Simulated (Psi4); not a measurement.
**HO: geometry relaxation (part 1 of 4)**

System: HO, multiplicity 2.
Method: MP2/def2-TZVP, UHF (Psi4 1.11).

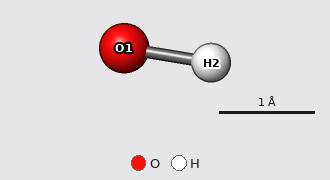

The input geometry (ball-and-stick view, seen at a tilt; atoms are numbered from 1 in the order of the input).

Key numbers:

| quantity | value |
| --- | --- |
| outcome | converged |
| total energy | −75.617556 hartree |
| SCF energy | −75.422159 hartree |
| MP2 energy | −75.617556 hartree |
| correlation energy | −0.195397 hartree |
| basis functions | 37 |
| ⟨S²⟩ | 0.756 |
| hardware | 1 thread of Intel Xeon @ 2.50GHz (Skylake/Cascade Lake), 96 GiB of memory available, shared host |
| wall time | 6.6 s |
| peak memory | 0.63 GiB |

The input (run.py):
```python
import psi4

psi4.set_memory('1600 MB')
psi4.set_num_threads(1)
psi4.core.set_output_file('output.dat', False)

m = psi4.geometry("""
0 2
O
H 1 0.95988
symmetry c1
""")

options = {'basis': 'def2-TZVP', 'reference': 'uhf', 'geom_maxiter': 50, 'num_frozen_docc': 1}
psi4.set_options(options)

energy_value = psi4.optimize("mp2", molecule=m)
print(f'total energy {energy_value:.8f} hartree = {energy_value * 27.211386:.5f} eV')
print(m.to_string(dtype='xyz', units='Angstrom'))
```

Command:
```bash
python run.py
```

Log:
```
gradient() will perform analytic gradient computation.
    For method 'MP2', SCF Algorithm Type (re)set to DISK_DF.

   => Loading Basis Set <=

    Name: DEF2-TZVP
    Role: ORBITAL
    Keyword: BASIS

         ---------------------------------------------------------
                                   SCF
                              UHF Reference
                        1 Threads,   1525 MiB Core
         ---------------------------------------------------------

  ==> Geometry <==

    Molecular point group: c1
    Full point group: C_inf_v

    Geometry (in Angstrom), charge = 0, multiplicity = 2:

       Center              X                  Y                   Z               Mass
    ------------   -----------------  -----------------  -----------------  -----------------
         O            0.000000000000     0.000000000000    -0.056896189188    15.994914619570
         H            0.000000000000     0.000000000000     0.902983810812     1.007825032230

  Running in c1 symmetry.

  Rotational constants: A = ************  B =     19.29810  C =     19.29810 [cm^-1]
  Rotational constants: A = ************  B = 578542.34460  C = 578542.34460 [MHz]
  Nuclear repulsion =    4.410361384089677

  Charge       = 0
  Multiplicity = 2
  Electrons    = 9
  Nalpha       = 5
  Nbeta        = 4

  ==> Algorithm <==

  SCF Algorithm Type is DISK_DF.
  DIIS enabled.
  MOM disabled.
  Fractional occupation disabled.
  Guess Type is SAD.
  Energy threshold   = 1.00e-10
  Density threshold  = 1.00e-10
  Integral threshold = 1.00e-12

  ==> Primary Basis <==

  Basis Set: DEF2-TZVP
    Blend: DEF2-TZVP
    Number of shells: 15
    Number of basis functions: 37
    Number of Cartesian functions: 42
    Spherical Harmonics?: true
    Max angular momentum: 3

   => Loading Basis Set <=

    Name: (DEF2-TZVP AUX)
    Role: JKFIT
    Keyword: DF_BASIS_SCF

  ==> Integral Setup <==

  ==> DiskDFJK: Density-Fitted J/K Matrices <==

    J tasked:                  Yes
    K tasked:                  Yes
    wK tasked:                  No
    Integrals threads:           1
    Memory [MiB]:             1144
    Algorithm:                Core
    Integral Cache:           SAVE
    Schwarz Cutoff:          1E-12
    Fitting Condition:       1E-10

   => Auxiliary Basis Set <=

  Basis Set: (DEF2-TZVP AUX)
    Blend: DEF2-UNIVERSAL-JKFIT
    Number of shells: 31
    Number of basis functions: 95
    Number of Cartesian functions: 113
    Spherical Harmonics?: true
    Max angular momentum: 4

  Minimum eigenvalue in the overlap matrix is 1.0066711675E-02.
  Reciprocal condition number of the overlap matrix is 2.3923599749E-03.
    Using symmetric orthogonalization.

  ==> Pre-Iterations <==

  SCF Guess: Superposition of Atomic Densities via on-the-fly atomic UHF (no occupation information).

   -------------------------
    Irrep   Nso     Nmo
   -------------------------
     A         37      37
   -------------------------
    Total      37      37
   -------------------------

  ==> Iterations <==

                           Total Energy        Delta E     RMS |[F,P]|

   @DF-UHF iter SAD:   -74.67054527764954   -7.46705e+01   0.00000e+00
   @DF-UHF iter   1:   -75.39910009961788   -7.28555e-01   6.17885e-03 DIIS/ADIIS
   @DF-UHF iter   2:   -75.41942648846151   -2.03264e-02   2.28680e-03 DIIS/ADIIS
   @DF-UHF iter   3:   -75.42194124509925   -2.51476e-03   6.94740e-04 DIIS/ADIIS
   @DF-UHF iter   4:   -75.42236407034281   -4.22825e-04   2.14118e-04 DIIS/ADIIS
   @DF-UHF iter   5:   -75.42243236185857   -6.82915e-05   9.23844e-05 DIIS
   @DF-UHF iter   6:   -75.42245029351702   -1.79317e-05   3.34745e-05 DIIS
   @DF-UHF iter   7:   -75.42245329066277   -2.99715e-06   1.08366e-05 DIIS
   @DF-UHF iter   8:   -75.42245361181244   -3.21150e-07   2.40191e-06 DIIS
   @DF-UHF iter   9:   -75.42245362334485   -1.15324e-08   6.88237e-07 DIIS
   @DF-UHF iter  10:   -75.42245362429637   -9.51516e-10   8.46154e-08 DIIS
   @DF-UHF iter  11:   -75.42245362430822   -1.18519e-11   1.00022e-08 DIIS
   @DF-UHF iter  12:   -75.42245362430832   -9.94760e-14   2.22938e-09 DIIS
   @DF-UHF iter  13:   -75.42245362430843   -1.13687e-13   5.24945e-10 DIIS
   @DF-UHF iter  14:   -75.42245362430836    7.10543e-14   1.23437e-10 DIIS
   @DF-UHF iter  15:   -75.42245362430840   -4.26326e-14   2.51015e-11 DIIS
  Energy and wave function converged.

  ==> Post-Iterations <==

   @Spin Contamination Metric:   6.265775089E-03
   @S^2 Expected:                7.500000000E-01
   @S^2 Observed:                7.562657751E-01
   @S   Expected:                5.000000000E-01
   @S   Observed:                5.000000000E-01

    Orbital Energies [Eh]
    ---------------------

    Alpha Occupied:

       1A    -20.633827     2A     -1.389353     3A     -0.682841
       4A     -0.656523     5A     -0.559788

    Alpha Virtual:

       6A      0.133311     7A      0.541105     8A      0.541614
       9A      0.578727    10A      0.583750    11A      0.726547
      12A      1.436126    13A      1.470462    14A      1.677052
      15A      1.679696    16A      1.820225    17A      2.325197
      18A      2.357564    19A      2.398800    20A      2.872294
      21A      2.913671    22A      2.942855    23A      3.026461
      24A      4.044930    25A      5.500951    26A      5.501260
      27A      5.513390    28A      5.513570    29A      5.766485
      30A      5.822840    31A      6.582445    32A      6.631545
      33A      6.651624    34A      6.756999    35A      6.822808
      36A      7.392447    37A     44.592580

    Beta Occupied:

       1A    -20.593861     2A     -1.232138     3A     -0.638929
       4A     -0.512669

    Beta Virtual:

       5A      0.099505     6A      0.140265     7A      0.548925
       8A      0.591651     9A      0.600434    10A      0.681874
      11A      0.748725    12A      1.471329    13A      1.496884
      14A      1.760782    15A      1.762283    16A      1.837718
      17A      2.360335    18A      2.365121    19A      2.408104
      20A      2.931591    21A      2.967111    22A      3.027503
      23A      3.071055    24A      4.066433    25A      5.543422
      26A      5.543507    27A      5.573204    28A      5.573209
      29A      5.820567    30A      5.832921    31A      6.641000
      32A      6.730392    33A      6.730991    34A      6.841419
      35A      6.850175    36A      7.414616    37A     44.614280

    Final Occupation by Irrep:
              A
    DOCC [     4 ]
    SOCC [     1 ]
    NA   [     5 ]
    NB   [     4 ]

  @DF-UHF Final Energy:   -75.42245362430840

   => Energetics <=

    Nuclear Repulsion Energy =              4.4103613840896774
    One-Electron Energy =                -112.7657010518326501
    Two-Electron Energy =                  32.9328860434345643
    Total Energy =                        -75.4224536243084032

  UHF NO Occupations:
  HONO-2 :    3  A 1.9993198
  HONO-1 :    4  A 1.9979921
  HONO-0 :    5  A 1.0000000
  LUNO+0 :    6  A 0.0020079
  LUNO+1 :    7  A 0.0006802
  LUNO+2 :    8  A 0.0004462
  LUNO+3 :    9  A 0.0000009

Computation Completed

Properties will be evaluated at   0.000000,   0.000000,   0.000000 [a0]

Properties computed using the SCF density matrix

 Multipole Moments:

 ------------------------------------------------------------------------------------
     Multipole            Electronic (a.u.)      Nuclear  (a.u.)        Total (a.u.)
 ------------------------------------------------------------------------------------

 L = 1.  Multiply by 2.5417464519 to convert [e a0] to [Debye]
 Dipole X            :         -0.0000000            0.0000000           -0.0000000
 Dipole Y            :          0.0000000            0.0000000            0.0000000
 Dipole Z            :         -0.1205778            0.8462464            0.7256685
 Magnitude           :                                                    0.7256685

 ------------------------------------------------------------------------------------

	total time  =          1 seconds =       0.02 minutes
  Constructing Basis Sets for DFOCC...

   => Loading Basis Set <=

    Name: (DEF2-TZVP AUX)
    Role: RIFIT
    Keyword: DF_BASIS_CC

  Module DFOCC Options:
  ----------------------------------------------------------------------------
  ACTIVE                        => (empty)
  BASIS_RELATIVISTIC            => (empty)
  BENCH                         => (empty)
  CC_DIIS_MAX_VECS              => (empty)
  CC_DIIS_MIN_VECS              => (empty)
  CC_LAMBDA                     => (empty)
  CC_MAXITER                    => (empty)
  CC_TYPE                       => (empty)
  CHOLESKY                      => (empty)
  CHOLESKY_TOLERANCE            => (empty)
  CI_TYPE                       => (empty)
  COMPUT_S2                     => (empty)
  CUBEPROP_BASIS_FUNCTIONS      => (empty)
  CUBEPROP_FILEPATH             => (empty)
  CUBEPROP_ISOCONTOUR_THRESHOLD => (empty)
  CUBEPROP_ORBITALS             => (empty)
  CUBEPROP_TASKS                => (empty)
  CUBIC_BASIS_TOLERANCE         => (empty)
  CUBIC_BLOCK_MAX_POINTS        => (empty)
  CUBIC_GRID_OVERAGE            => (empty)
  CUBIC_GRID_SPACING            => (empty)
  CUTOFF                        => (empty)
  DDX                           => (empty)
  DEBUG                         => (empty)
  DERTYPE                       => FIRST           !
  DF_BASIS_CC                   => (empty)
  DIE_IF_NOT_CONVERGED          => (empty)
  DKH_ORDER                     => (empty)
  DOCC                          => (empty)
  DO_DIIS                       => (empty)
  DO_LEVEL_SHIFT                => (empty)
  DO_SCS                        => FALSE           !
  DO_SOS                        => FALSE           !
  E3_SCALE                      => (empty)
  EKT_IP                        => (empty)
  EXTERNAL_POTENTIAL_SYMMETRY   => (empty)
  E_CONVERGENCE                 => 1e-08           !
  FREEZE_CORE                   => (empty)
  FREEZE_CORE_POLICY            => (empty)
  FROZEN_DOCC                   => (empty)
  FROZEN_UOCC                   => (empty)
  HESS_TYPE                     => (empty)
  INTEGRAL_CUTOFF               => (empty)
  INTEGRAL_PACKAGE              => (empty)
  LEVEL_SHIFT                   => (empty)
  LINEQ_SOLVER                  => (empty)
  LITERAL_CFOUR                 => (empty)
  LS_THC_BASIS_TOLERANCE        => (empty)
  LS_THC_DF                     => (empty)
  LS_THC_PRUNING_SCHEME         => (empty)
  LS_THC_RADIAL_POINTS          => (empty)
  LS_THC_SPHERICAL_POINTS       => (empty)
  LS_THC_S_EPSILON              => (empty)
  LS_THC_WEIGHTS_TOLERANCE      => (empty)
  MAT_NUM_COLUMN_PRINT          => (empty)
  MAX_MOGRAD_CONVERGENCE        => (empty)
  MAX_RADIAL_MOMENT             => (empty)
  MBIS_D_CONVERGENCE            => (empty)
  MBIS_MAXITER                  => (empty)
  MBIS_PRUNING_SCHEME           => (empty)
  MBIS_RADIAL_POINTS            => (empty)
  MBIS_SPHERICAL_POINTS         => (empty)
  MOLDEN_WITH_VIRTUAL           => (empty)
  MOLDEN_WRITE                  => (empty)
  MO_DIIS_NUM_VECS              => (empty)
  MO_MAXITER                    => (empty)
  MO_STEP_MAX                   => (empty)
  MP2_AMP_TYPE                  => (empty)
  MP2_OS_SCALE                  => (empty)
  MP2_SOS_SCALE                 => (empty)
  MP2_SOS_SCALE2                => (empty)
  MP2_SS_SCALE                  => (empty)
  MP2_TYPE                      => (empty)
  MP_TYPE                       => (empty)
  NAT_ORBS                      => FALSE           !
  NUM_FROZEN_DOCC               => 1               !
  NUM_FROZEN_UOCC               => (empty)
  NUM_GPUS                      => (empty)
  OCC_ORBS_PRINT                => (empty)
  OEPROP                        => (empty)
  OO_SCALE                      => (empty)
  OPT_METHOD                    => (empty)
  ORBITAL_OPTIMIZER_PACKAGE     => (empty)
  ORB_OPT                       => FALSE           !
  ORB_RESP_SOLVER               => (empty)
  ORTH_TYPE                     => (empty)
  PARENT_SYMMETRY               => (empty)
  PCG_BETA_TYPE                 => (empty)
  PCG_CONVERGENCE               => (empty)
  PCG_MAXITER                   => (empty)
  PCM                           => (empty)
  PE                            => (empty)
  PPL_TYPE                      => (empty)
  PRINT                         => (empty)
  PRINT_NOONS                   => (empty)
  PROPERTIES                    => (empty)
  PROPERTIES_ORIGIN             => (empty)
  PUREAM                        => (empty)
  QCHF                          => (empty)
  QC_MODULE                     => (empty)
  RAS1                          => (empty)
  RAS2                          => (empty)
  RAS3                          => (empty)
  RAS4                          => (empty)
  READ_SCF_3INDEX               => (empty)
  REGULARIZATION                => (empty)
  REG_PARAM                     => (empty)
  RELATIVISTIC                  => (empty)
  REMP_A                        => (empty)
  RESTRICTED_DOCC               => (empty)
  RESTRICTED_UOCC               => (empty)
  RMS_MOGRAD_CONVERGENCE        => (empty)
  R_CONVERGENCE                 => (empty)
  SCF_TYPE                      => DISK_DF         !
  SCREENING                     => (empty)
  SCS_TYPE                      => (empty)
  SOCC                          => (empty)
  SOS_TYPE                      => (empty)
  TRIPLES_IABC_TYPE             => (empty)
  WFN                           => (empty)
  WFN_TYPE                      => DF-OMP2         !
  WRITER_FILE_LABEL             => (empty)
  ZORA_BASIS_TOLERANCE          => (empty)
  ZORA_NR_DEBUG                 => (empty)
  ZORA_PRUNING_SCHEME           => (empty)
  ZORA_RADIAL_POINTS            => (empty)
  ZORA_SPHERICAL_POINTS         => (empty)

	Warning: cc_lambda option is changed to TRUE
	For this residual convergence, default PCG convergence is:     1.00e-07
	For this energy convergence, default residual convergence is:     3.16e-07

 ==============================================================================
 ==============================================================================
 ==============================================================================

                       DF-MP2

 ==============================================================================
 ==============================================================================
 ==============================================================================

	MO spaces...

	 FC   AOCC   BOCC  AVIR   BVIR   FV
	------------------------------------------
	  1     4     3    32     33     0
	Reading DF integrals from disk ...
	Number of basis functions in the DF-HF basis:  95
	Number of basis functions in the DF-CC basis:  91

	Minimum required memory for amplitudes:      0.38 MB

	Computing DF-MP2 energy using SCF MOs (Canonical DF-MP2)...
	=======================================================================
	Nuclear Repulsion Energy (a.u.)    :     4.41036138408968
	DF-HF Energy (a.u.)                :   -75.42245362430840
	REF Energy (a.u.)                  :   -75.42245362430840
	Alpha-Alpha Contribution (a.u.)    :    -0.03140571463343
	Alpha-Beta Contribution (a.u.)     :    -0.14908803038140
	Beta-Beta Contribution (a.u.)      :    -0.01447745983443
	Scaled_SS Correlation Energy (a.u.):    -0.01529439148929
	Scaled_OS Correlation Energy (a.u.):    -0.17890563645768
	DF-SCS-MP2 Total Energy (a.u.)     :   -75.61665365225537
	DF-SOS-MP2 Total Energy (a.u.)     :   -75.61626806380421
	DF-SCS(N)-MP2 Total Energy (a.u.)  :   -75.50320801137184
	DF-MP2 Correlation Energy (a.u.)   :    -0.19497120484926
	DF-MP2 Total Energy (a.u.)         :   -75.61742482915766
	=======================================================================

	Computing unrelaxed response density matrices...

	Forming independent-pairs...
	Number of alpha independent-pairs:160
	Number of beta independent-pairs :132
	Computing the generalized Fock matrix (GFM)...
	Computing the orbital gradient...
	Forming effective orbital gradient...
	Solving orbital Z-vector equations...

	            PCG Solver
	   ------------------------------
	Iter     RMS Z Vector        RMS Residual
	----    ---------------    ---------------
	  1         5.12e-04         3.79e-04
	  2         1.62e-04         2.41e-04
	  3         9.14e-05         8.76e-05
	  4         4.61e-05         2.30e-05
	  5         8.59e-06         6.40e-06
	  6         1.92e-06         2.28e-06
	  7         8.09e-07         3.71e-07
	  8         1.28e-07         7.25e-08
	  9         1.88e-08         1.02e-08

	Computing the relaxed PDMs and GFM...

	total time  =          0 seconds =       0.00 minutes

	Forming Gamma^tilde...
	Backtransforming OPDM, TPDM, and GFM to the AO basis...

	total time  =          0 seconds =       0.00 minutes
    Molecular point group: c1
    Full point group: C_inf_v

    Geometry (in Bohr), charge = 0, multiplicity = 2:
```
